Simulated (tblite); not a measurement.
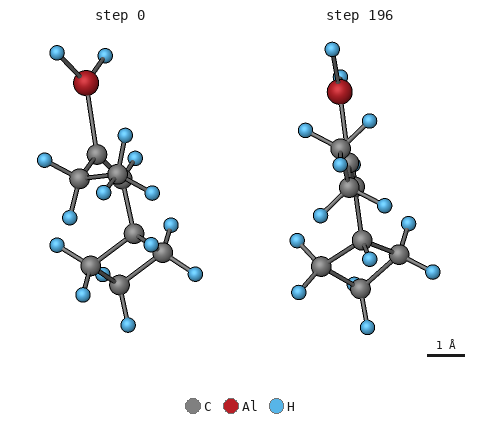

The structure of C8H15Al before (left) and after (right) a relaxation, at one scale.

The picture is a ball-and-stick view, seen from a free direction.

Method: tblite, GFN2-xTB geometry optimisation, gas phase. 

### Describe what moved and what it gained.

After 196 geometry steps the energy has fallen by 38.1 kJ/mol. An H atom moves most after the best rigid fit: 2.19 Å. By element the largest moves are H 2.19 Å, C 0.94 Å, Al 0.48 Å. Some distances before and after: Al–H 1.601 → 1.553 Å, C–C 1.522 → 1.488 Å, C–H 1.125 → 1.094 Å, C–C 1.522 → 1.548 Å. Bond angles that change, for instance: Al–C–C 118.2° → 108.9°, C–Al–H 119.5° → 128.1°, C–C–Al 118.9° → 126.9°. Among other motions, torsion angles change about C–C by about 90°, C–C by about 40°. Cost: 3.4 s on 1 thread of Arm Neoverse N1, on a shared host.
